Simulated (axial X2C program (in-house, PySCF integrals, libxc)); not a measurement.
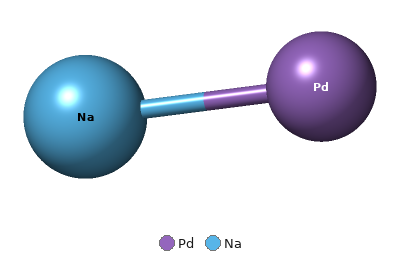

The molecule at the reference distance of 2.620 Å.

# PdNa: relativistic diatomic calculation

System: PdNa, single determinant with M_S = 1/2 and |Λ| = 2 (not the lowest found).
Method: PBE0, spin-free X2C-1e, Pd dyall-cv3z, Na dyall-cv3z (cores contracted) (axial X2C program (in-house, PySCF integrals, libxc)).

**Input file**
```
{"zs": [46, 11], "q": 0, "bas": ["dyall-cv3z", "dyall-cv3z"], "levels": ["PBE0", "HF", "TPSS"], "cc": true, "r0": 2.75, "thr": -1.0, "nmax": 90, "npts": 10, "nst": 2, "ntry": 6}
```

The line is the task of a batch: nuclear charges, charge, bases, the levels to run, a first guess of the distance and further settings. This report covers PBE0 without spin-orbit coupling. The log is that of the reference distance 2.62 Å, started from orbitals converged before.

The run was one of a batch that the task file lists, launched with:
```bash
python <driver script> task.json out
```

**Log**
```
spin-free X2C-1e  PBE0
basis functions 222  fitting functions 996  grid points 5085
iter        total energy     max residual
   1      -5207.422794944     4.38e-05
   2      -5207.422794959     5.18e-05
   3      -5207.422795002     1.44e-05
   4      -5207.422795005     1.31e-05
converged
one-electron -7390.62871339  Coulomb 2240.33056815  exact exchange -39.18868296  xc functional -120.13584037  nuclear repulsion 102.19987356
```

**The points of the curve**

| R (Å) | E (hartree) | dipole (D; origin at the first atom, positive when the second is positive) | highest filled (eV) | lowest empty (eV) |
| --- | --- | --- | --- | --- |
| 2.463 | −5207.419844 | 4.53 | −4.48 | −3.16 |
| 2.541 | −5207.421812 | 4.66 | −4.45 | −3.11 |
| 2.620 | −5207.422795 | 4.79 | −4.41 | −3.06 |
| 2.712 | −5207.422931 | 4.94 | −4.37 | −3.01 |
| 2.803 | −5207.422241 | 5.08 | −4.33 | −2.97 |

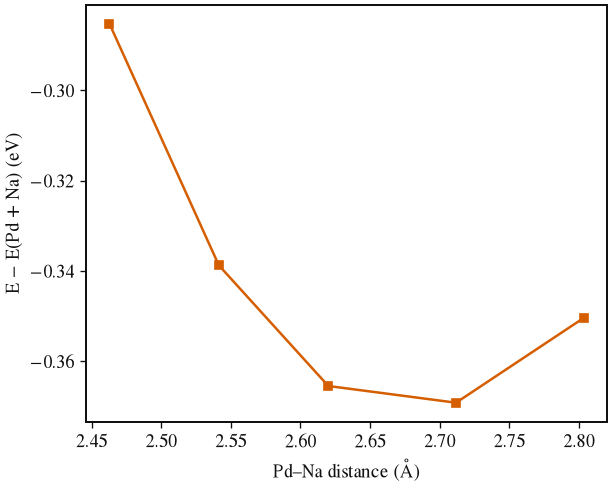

Energy at 5 bond lengths, for one set of occupations held fixed; the line joins the points. A polynomial of degree 3 through 5 points gives rₑ = 2.679 Å, ωₑ = 206.3 cm⁻¹ and Bₑ = 0.1244 cm⁻¹. The minimum lies 0.37 eV below Pd + Na, each computed as one determinant at the same level.

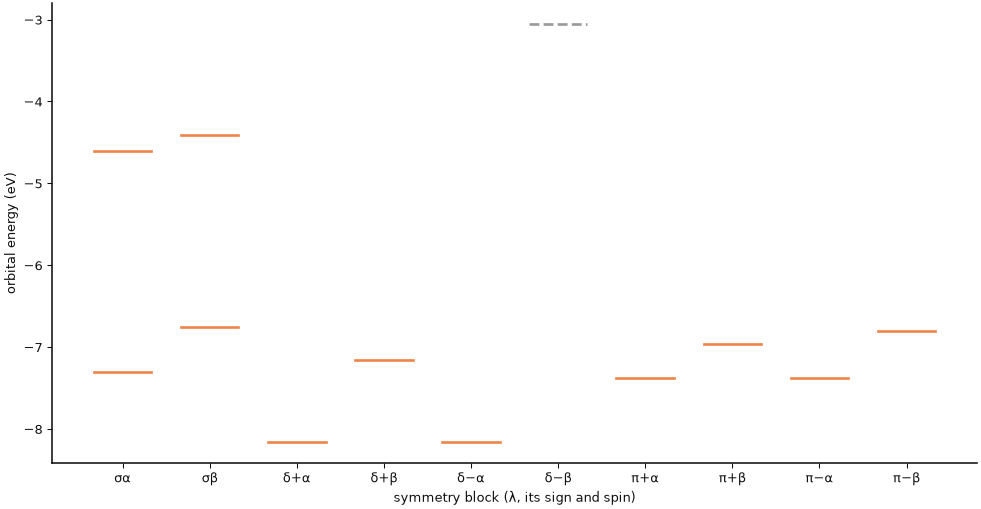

Orbital energies near the frontier at 2.62 Å, filled (solid) and empty (dashed); a label such as π−α means λ = −1 and α spin. The highest filled orbital (σβ; 52 % Pd s, 35 % Na s) lies at −4.41 eV, the lowest empty one (δ−β; 100 % Pd d) at −3.06 eV.

**Summary**

- outcome: converged
- bond length rₑ: 2.679 Å
- ωₑ: 206.3 cm⁻¹
- energy at the minimum: −5207.42299 hartree
- depth below the fragments: 0.37 eV
- largest ⟨S²⟩ along the curve: 0.76
- hardware: 1 thread of Intel Xeon (Sapphire Rapids), 64 GiB of memory available, shared host
- wall time: 5.9 s
- peak memory: 0.73 GiB

**Remarks**

Limits: 5 of the 10 points asked for were kept.
